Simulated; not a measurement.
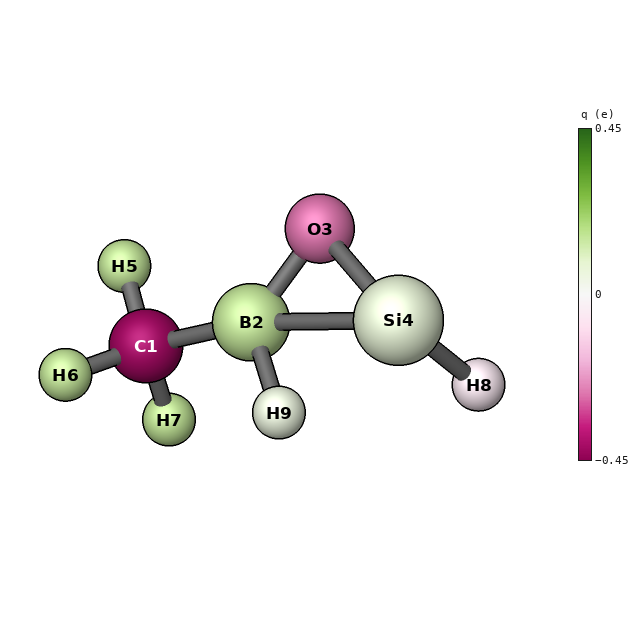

Atoms are coloured by their Mulliken charges. The computed structure is the end point of a PBE0-D4/def2-TZVP optimisation. No frequency run is at hand to confirm it as a minimum. Level of theory: RKS PBE0-D4/def2-TZVP.

Q: Which atom carries the highest charge (most positive or least negative)?

A: B2, H5, H6, H7 (0.15 e).

Q: And the lowest?

A: C1 (−0.41 e).

List the Mulliken charges.

```
atom  value (e)
  C1      −0.41
  B2       0.15
  O3      −0.27
 Si4       0.07
  H5       0.15
  H6       0.15
  H7       0.15
  H8      −0.05
  H9       0.05
```

Mulliken values depend strongly on the basis set and can even reverse the polarity of a bond.

Cost: the PBE0-D4/def2-TZVP run behind this (9 atoms in its input) took 28 s of wall time on 2 threads of Arm Neoverse V1. The host was shared, and the program was a development build.
